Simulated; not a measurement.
## Nudged elastic band, with input and output: AlNH6Se

The run: nudged elastic band of AlNH6Se. Method and program: RKS B3LYP-D4/def2-SVP.

One setting was made poor on purpose. It belongs to a series of runs on one base structure; here: band between the two ends. Figures and captions count atoms from 1; the log counts them from 0 in places.

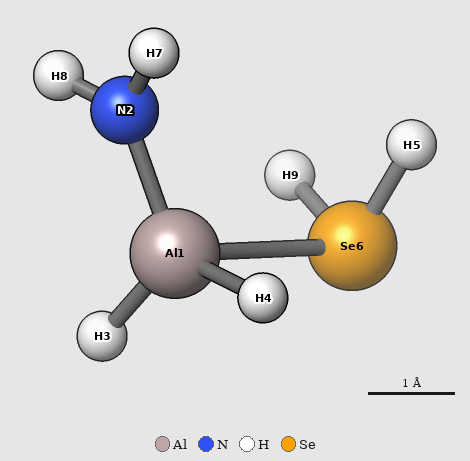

Figure 1. The structure as given in the input (ball-and-stick view, seen at a tilt; atoms are numbered from 1 in the order of the input). Sticks mark near contacts. Bond lengths as drawn: Al–H 1.59 Å, Al–N 1.79 Å, Al–Se 2.87 Å, H–N 1.02 Å and H–Se 1.48 Å.

Input
```yaml
crystal:
  periodic: [false, false, false]
  atoms:
    - { symbol: Al, position_ang: [0.136019, 0.856673, -0.65098] }
    - { symbol: "N", position_ang: [1.253508, -0.527021, -0.845091] }
    - { symbol: H, position_ang: [-1.082436, 0.947628, -1.668469] }
    - { symbol: H, position_ang: [0.667675, 2.098858, 0.187828] }
    - { symbol: H, position_ang: [-0.629214, -0.369911, 2.394345] }
    - { symbol: Se, position_ang: [-1.659993, 0.139352, 1.466734] }
    - { symbol: H, position_ang: [2.153921, -0.61742, -0.383815] }
    - { symbol: H, position_ang: [1.118438, -1.303713, -1.48532] }
    - { symbol: H, position_ang: [-1.958018, -1.224346, 0.984868] }
basis:
  gaussian: { orbitals: def2-SVP }
hamiltonian:
  xc: b3lyp
  dispersion: d4
neb:
  order_check: false
  images: 1
  f_tol: 0.05
  max_iterations: 60
  climbing: false
  final_atoms:
    - { symbol: Al, position_ang: [-0.34306267, 0.88914196, -0.27697367] }
    - { symbol: "N", position_ang: [1.06951867, -0.64272037, -0.15978244] }
    - { symbol: H, position_ang: [-0.99535027, 0.59013043, -1.69800362] }
    - { symbol: H, position_ang: [0.58711332, 2.15655385, -0.02852679] }
    - { symbol: H, position_ang: [0.80948653, -1.21443545, 0.65064479] }
    - { symbol: Se, position_ang: [-1.66914723, 0.32862201, 1.63341148] }
    - { symbol: H, position_ang: [2.02096622, -0.29921536, -0.00491954] }
    - { symbol: H, position_ang: [1.08894588, -1.25266221, -0.98116599] }
    - { symbol: H, position_ang: [-2.56857046, -0.55531486, 0.86541577] }
  initial_path:
    images:
      - { positions_ang: [[0.136019, 0.856673, -0.65098], [1.253508, -0.527021, -0.845091], [-1.082436, 0.947628, -1.668469], [0.667675, 2.098858, 0.187828], [-0.629214, -0.369911, 2.394345], [-1.659993, 0.139352, 1.466734], [2.153921, -0.61742, -0.383815], [1.118438, -1.303713, -1.48532], [-1.958018, -1.224346, 0.984868]] }
      - { positions_ang: [[-0.18533125, 1.1371699, -0.46190088], [1.11209377, -0.6807696, -0.30263932], [-1.22772098, 1.03956859, -1.58984368], [0.53549366, 2.46226371, -0.16697246], [0.22612039, -0.85451504, 0.68329312], [-1.3045109, -0.17256083, 1.76478722], [2.02561079, -0.66668315, 0.13763401], [1.04939738, -1.48827397, -0.9120269], [-2.23125288, -0.77609961, 0.84776889]] }
      - { positions_ang: [[-0.34306267, 0.88914196, -0.27697367], [1.06951867, -0.64272037, -0.15978244], [-0.99535027, 0.59013043, -1.69800362], [0.58711332, 2.15655385, -0.02852679], [0.80948653, -1.21443545, 0.65064479], [-1.66914723, 0.32862201, 1.63341148], [2.02096622, -0.29921536, -0.00491954], [1.08894588, -1.25266221, -0.98116599], [-2.56857046, -0.55531486, 0.86541577]] }
```

Hardware: 2 threads of Intel Xeon (Sapphire Rapids), 16 GiB of memory available, shared host.

Launch command:
```bash
dft run input.yaml --threads 2 --pin off --max-ram 3072MiB --backend cpu --events-out ev --progress --plain --runs-dir out
```

The program's output
```
Engine: dft, x86_64-unknown-linux-gnu
Functional definition: B3LYP
  parameter a0 = 0.2
  parameter ax = 0.72
  parameter ac = 0.81
  exchange = (1 - a0 - ax)*slater_x + ax*b88_x + a0*exact_x
  correlation = (1 - ac)*vwn_rpa_c + ac*lyp_c
986 factors; integrals over basis functions are off by at most 3.6e-4 eV
mean field evaluation 1: about -73518.0825 eV, gradient 5.9e1 eV
mean field evaluation 2: about -73460.4954 eV, gradient 1.2e2 eV
mean field evaluation 4: about -73524.9985 eV, gradient 1.3e1 eV
mean field evaluation 8: about -73525.4376 eV, gradient 5.4e-1 eV
mean field evaluation 16: about -73525.4385 eV, gradient 8.5e-6 eV
mean field -73525.43850158 eV, -2702.0100276007 hartree, gradient 7.9e-6 eV, S^2 0.000000; 0 other end points of the search recorded, 0 dependent functions left out
the calculation of the forces begins
reference -73525.43876426 eV, -2702.0100372543 hartree; 30, 30 occupied and 64, 64 virtual orbitals, 986 factors
985 factors; integrals over basis functions are off by at most 1.1e-3 eV
mean field evaluation 32: about -73526.6914 eV, gradient 2.2e-5 eV
mean field -73526.69140021 eV, -2702.0560707763 hartree, gradient 2.2e-5 eV, S^2 0.000000; 0 other end points of the search recorded, 0 dependent functions left out
[... from here on the field's lines of each further geometry are left out, up to the last ...]
NEB iter   1: max|band force component| = 3.843e0 eV/Å  barrier→ = 0.2367 eV  barrier← = 1.5029 eV  Δτ_max = 0.1938 Å  (75 SCF iters)
NEB iter   2: max|band force component| = 3.415e0 eV/Å  barrier→ = 0.0013 eV  barrier← = 1.2674 eV  Δτ_max = 0.1363 Å  (28 SCF iters)
NEB iter   3: max|band force component| = 2.790e0 eV/Å  barrier→ = 0.0883 eV  barrier← = 1.3544 eV  Δτ_max = 0.2000 Å  (28 SCF iters)
NEB iter   4: max|band force component| = 1.757e0 eV/Å  barrier→ = 0.1936 eV  barrier← = 1.4598 eV  Δτ_max = 0.2000 Å  (27 SCF iters)
NEB iter   5: max|band force component| = 1.252e0 eV/Å  barrier→ = 0.2458 eV  barrier← = 1.5119 eV  Δτ_max = 0.1344 Å  (27 SCF iters)
NEB iter   6: max|band force component| = 7.104e-1 eV/Å  barrier→ = 0.2117 eV  barrier← = 1.4779 eV  Δτ_max = 0.0904 Å  (27 SCF iters)
NEB iter   7: max|band force component| = 6.251e-1 eV/Å  barrier→ = 0.1474 eV  barrier← = 1.4135 eV  Δτ_max = 0.1023 Å  (26 SCF iters)
NEB iter   8: max|band force component| = 2.673e-1 eV/Å  barrier→ = 0.0987 eV  barrier← = 1.3649 eV  Δτ_max = 0.0909 Å  (27 SCF iters)
NEB iter   9: max|band force component| = 2.008e-1 eV/Å  barrier→ = 0.0771 eV  barrier← = 1.3433 eV  Δτ_max = 0.1994 Å  (23 SCF iters)
NEB iter  10: max|band force component| = 6.953e-1 eV/Å  barrier→ = 0.0826 eV  barrier← = 1.3488 eV  Δτ_max = 0.0949 Å  (26 SCF iters)
NEB iter  11: max|band force component| = 2.849e-1 eV/Å  barrier→ = 0.0549 eV  barrier← = 1.3210 eV  Δτ_max = 0.0486 Å  (26 SCF iters)
NEB iter  12: max|band force component| = 1.229e-1 eV/Å  barrier→ = 0.0497 eV  barrier← = 1.3159 eV  Δτ_max = 0.0943 Å  (24 SCF iters)
NEB iter  13: max|band force component| = 2.430e-1 eV/Å  barrier→ = 0.0461 eV  barrier← = 1.3122 eV  Δτ_max = 0.0472 Å  (26 SCF iters)
NEB iter  14: max|band force component| = 8.568e-2 eV/Å  barrier→ = 0.0438 eV  barrier← = 1.3099 eV  Δτ_max = 0.0939 Å  (23 SCF iters)
NEB iter  15: max|band force component| = 8.009e-2 eV/Å  barrier→ = 0.0445 eV  barrier← = 1.3106 eV  Δτ_max = 0.0947 Å  (26 SCF iters)
NEB iter  16: max|band force component| = 8.633e-2 eV/Å  barrier→ = 0.0422 eV  barrier← = 1.3084 eV  Δτ_max = 0.0470 Å  (23 SCF iters)
NEB iter  17: max|band force component| = 5.297e-2 eV/Å  barrier→ = 0.0403 eV  barrier← = 1.3065 eV  Δτ_max = 0.0471 Å  (23 SCF iters)
NEB iter  18: max|band force component| = 1.567e-1 eV/Å  barrier→ = 0.0387 eV  barrier← = 1.3049 eV  Δτ_max = 0.0235 Å  (23 SCF iters)
NEB iter  19: max|band force component| = 1.261e-1 eV/Å  barrier→ = 0.0380 eV  barrier← = 1.3041 eV  Δτ_max = 0.0236 Å  (24 SCF iters)
NEB iter  20: max|band force component| = 5.530e-2 eV/Å  barrier→ = 0.0373 eV  barrier← = 1.3034 eV  Δτ_max = 0.0471 Å  (24 SCF iters)
the calculation of the forces begins
reference -73525.39316836 eV, -2702.0083616357 hartree; 30, 30 occupied and 64, 64 virtual orbitals, 986 factors
986 factors; integrals over basis functions are off by at most 4.1e-4 eV
mean field -73525.39290902 eV, -2702.0083521052 hartree, gradient 3.5e-5 eV, S^2 0.000000; 1 other end points of the search recorded, 0 dependent functions left out
the calculation of the forces begins
reference -73525.39316836 eV, -2702.0083616357 hartree; 30, 30 occupied and 64, 64 virtual orbitals, 986 factors
NEB iter  21: max|band force component| = 4.979e-2 eV/Å  barrier→ = 0.0362 eV  barrier← = 1.3024 eV  Δτ_max = 0.0000 Å  (48 SCF iters)
```

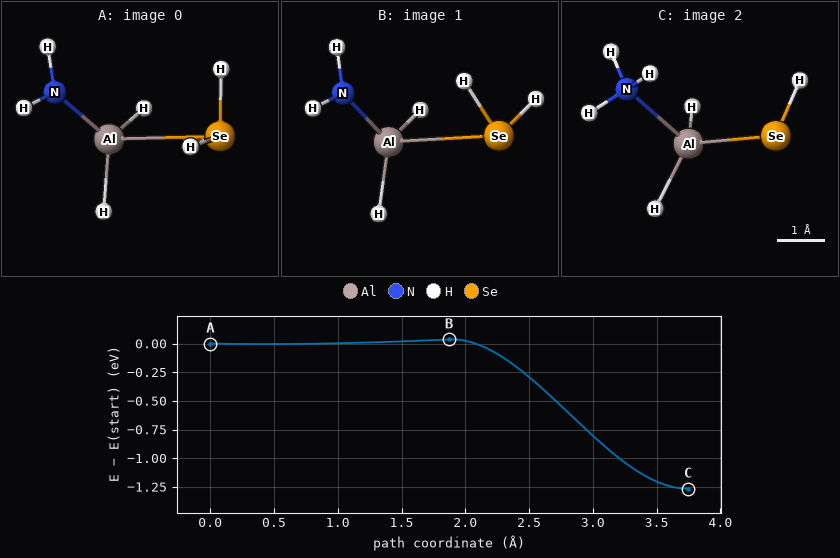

Figure 2. Images of the last band (counted from 0; ball-and-stick, seen at a tilt) above the energy along the path; the line is a cubic interpolation that uses the forces. The highest image is number 1, 0.036 eV above the start and 1.302 eV above the end; the end lies 1.266 eV below the start. The path is 3.75 Å long. The band converged in 21 iterations.

```
Total energy: -73525.65677050 eV, -2702.0180488359 hartree
Atom 0 at     0.100357     0.882067    -0.619794 Å, force     0.019404    -0.007860    -0.006498 eV/Å
Atom 1 at     1.330679    -0.427307    -0.620039 Å, force     0.000288     0.009464    -0.014570 eV/Å
Atom 2 at    -1.162431     0.671471    -1.561287 Å, force     0.004480     0.009100    -0.004656 eV/Å
Atom 3 at     0.537921     2.290690    -0.035616 Å, force     0.000815    -0.001509     0.000462 eV/Å
Atom 4 at    -0.546673    -1.260906     1.357514 Å, force    -0.043458    -0.019449     0.041855 eV/Å
Atom 5 at    -1.276565    -0.048598     1.775350 Å, force    -0.022056     0.023475    -0.000690 eV/Å
Atom 6 at     2.266030    -0.344627    -0.233806 Å, force     0.024855     0.019325     0.008680 eV/Å
Atom 7 at     1.266181    -1.286503    -1.157298 Å, force    -0.018824    -0.007875    -0.028758 eV/Å
Atom 8 at    -2.515600    -0.476186     1.095076 Å, force     0.034494    -0.024672     0.004177 eV/Å
Dipole moment:    -0.100850    -0.482877     0.291547 e Å
this run last wrote the band of iteration 21 to [file]
```

The last band as extended XYZ (Å, eV, eV/Å)
```
9
Properties=species:S:1:pos:R:3:forces:R:3 image=0 energy=-73525.69276
Al    0.1360    0.8567   -0.6510   -0.0121   0.0006   0.0002
N     1.2535   -0.5270   -0.8451    0.0183  -0.0084   0.0027
H    -1.0824    0.9476   -1.6685    0.0013   0.0034  -0.0050
H     0.6677    2.0989    0.1878   -0.0038  -0.0039   0.0010
H    -0.6292   -0.3699    2.3943   -0.0245   0.0103  -0.0207
Se   -1.6600    0.1394    1.4667    0.0189  -0.0258   0.0213
H     2.1539   -0.6174   -0.3838   -0.0076  -0.0023  -0.0060
H     1.1184   -1.3037   -1.4853    0.0002   0.0046   0.0030
H    -1.9580   -1.2243    0.9849    0.0092   0.0214   0.0036
9
Properties=species:S:1:pos:R:3:forces:R:3 image=1 energy=-73525.65651
Al    0.1004    0.8821   -0.6198    0.0194  -0.0079  -0.0065
N     1.3307   -0.4273   -0.6200    0.0003   0.0095  -0.0146
H    -1.1624    0.6715   -1.5613    0.0045   0.0091  -0.0047
H     0.5379    2.2907   -0.0356    0.0008  -0.0015   0.0005
H    -0.5467   -1.2609    1.3575   -0.0435  -0.0194   0.0419
Se   -1.2766   -0.0486    1.7753   -0.0221   0.0235  -0.0007
H     2.2660   -0.3446   -0.2338    0.0249   0.0193   0.0087
H     1.2662   -1.2865   -1.1573   -0.0188  -0.0079  -0.0288
H    -2.5156   -0.4762    1.0951    0.0345  -0.0247   0.0042
9
Properties=species:S:1:pos:R:3:forces:R:3 image=2 energy=-73526.95891
Al   -0.3431    0.8891   -0.2770    0.0012  -0.0006   0.0007
N     1.0695   -0.6427   -0.1598    0.0046   0.0033  -0.0071
H    -0.9953    0.5901   -1.6980    0.0003   0.0009  -0.0008
H     0.5871    2.1566   -0.0285    0.0011   0.0024   0.0010
H     0.8095   -1.2144    0.6506   -0.0022  -0.0017   0.0045
Se   -1.6691    0.3286    1.6334   -0.0024   0.0016  -0.0018
H     2.0210   -0.2992   -0.0049    0.0008   0.0008   0.0016
H     1.0889   -1.2527   -0.9812   -0.0048  -0.0032   0.0000
H    -2.5686   -0.5553    0.8654    0.0013  -0.0036   0.0018
```

Key numbers

| quantity | value |
| --- | --- |
| outcome | converged |
| highest image above the start | 0.036 eV |
| highest image above the end | 1.302 eV |
| wall time | 35 s (CPU time 65 s) |
| peak memory | 0.22 GiB |

A deliberately poor setting: few images. Whether the highest image is a saddle point, and of what order, was not checked.
